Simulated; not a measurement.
# CH₂ on Zr(0001), face by face

A Zr(0001) slab of 4 atomic planes with 0.25 of a monolayer of CH₂ on its upper face alone (a = 3.230 Å in the plane for the 1 × 1 cell; the run's own cell, to which the k-points belong, is 2 × 2). Each panel weighs the states by their share in the outer region on that side and the vacuum beyond, unfolded onto the zone of the 1 × 1 surface cell. Calculated with the PBE functional (a plane-wave cutoff of 420 eV and 6 × 6 × 1 k-points). Zero is the Fermi level.

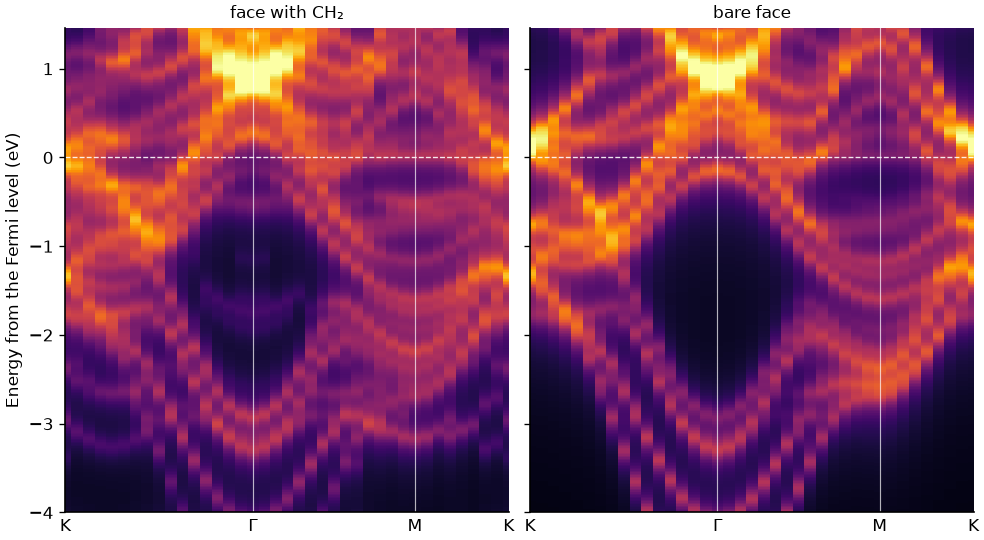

Some levels keep to one side. These, for example, have over 60 % of the weight in the outer layers of one face and under 10 % in those of the other:

| held by | point | energy (eV) | share there (%) | share at the other face (%) |
| --- | --- | --- | --- | --- |
| face with CH₂ | K | −0.10 | 95 | 3 |
| face with CH₂ | K | 0.77 | 93 | 3 |
| face with CH₂ | M | −3.17 | 85 | 1 |
| bare face | K | −0.75 | 92 | 1 |
| bare face | K | 0.13 | 93 | 4 |

The region with CH₂ holds one atomic plane of Zr and that of the other face two, so Zr's own bands carry less weight in the former. For comparison, half of the levels shown have more than 25 % of their weight in the outer layers with CH₂ and more than 42 % in those of the other face. In so thin a slab bulk bands appear as separate lines too, which reach both faces. For this picture levels are drawn 200 meV wide (full width at half height); bright means much weight. Each panel has its own colour scale. Spin–orbit coupling is left out.

The run (SCF, states at listed k-points, fields at the nuclei and DOS, PBE, Zr16H2C, 19 atoms, k-mesh 6×6×1, cutoff 420 eV) took 37 s on 8 threads of AMD EPYC 9R45 (Zen 5), shared host.
